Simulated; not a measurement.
Consider C2H6ClLiSi.

```xyz
11

C     1.0113    2.1638   -0.9993
C     1.4559   -0.7197   -0.3602
Cl   -1.6716    0.3101   -0.5178
Li   -1.4765    0.8115    1.6089
Si    0.5242    0.8229    0.2687
H     0.9514    1.7953   -2.0369
H     0.3853    3.0651   -0.9074
H     2.0572    2.4657   -0.8081
H     1.1110   -1.6404    0.1356
H     2.5301   -0.6008   -0.1286
H     1.3586   -0.8472   -1.4512
```

Geometry: B3LYP-D3(BJ)/def2-SVP.

Computed with isolated molecule in a Gaussian basis; Kohn-Sham density functional theory, functional PBE0.

**What can the converged electron density and electron localisation function tell about the bonding?**

C–Si (1.91 Å): ρ is about 0.9 e/Å³ halfway; the ELF peaks at about 0.95 between the atoms (localised, covalent bonding).
Si–Cl (2.39 Å): the density is about 0.47 e/Å³ at the midpoint, with its minimum of 0.36 e/Å³ about 0.9 Å from Si; the ELF peaks at about 0.85 between the atoms, as expected for a polar covalent bond.
C–H (1.11 Å): the density is about 1.9 e/Å³ at the midpoint; the ELF climbs to about 1 towards the hydrogen, as it does in any bond to H; an ordinary covalent bond to hydrogen.

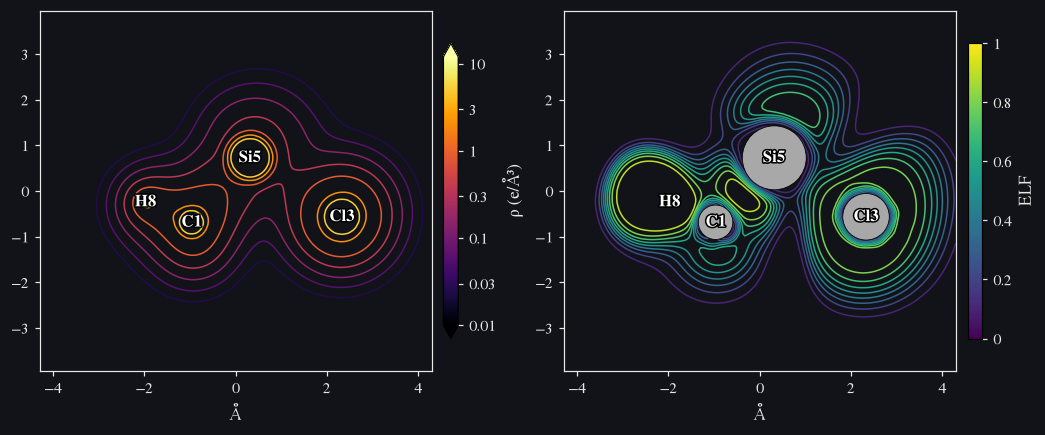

Computed electron density and electron localisation function on the plane of atoms C1, Si5 and Cl3, in this order. Grey discs cover the atomic cores in the ELF map. 

The run behind this (11 atoms in its input) took 9.3 s (wall time) on 2 threads of Arm Neoverse V1. Command: `dft run input.yaml --threads 2 --pin off --max-ram 4350MiB --events-out events.jsonl --progress --plain --runs-dir runs`. The host was shared with other jobs. The program was a development build.
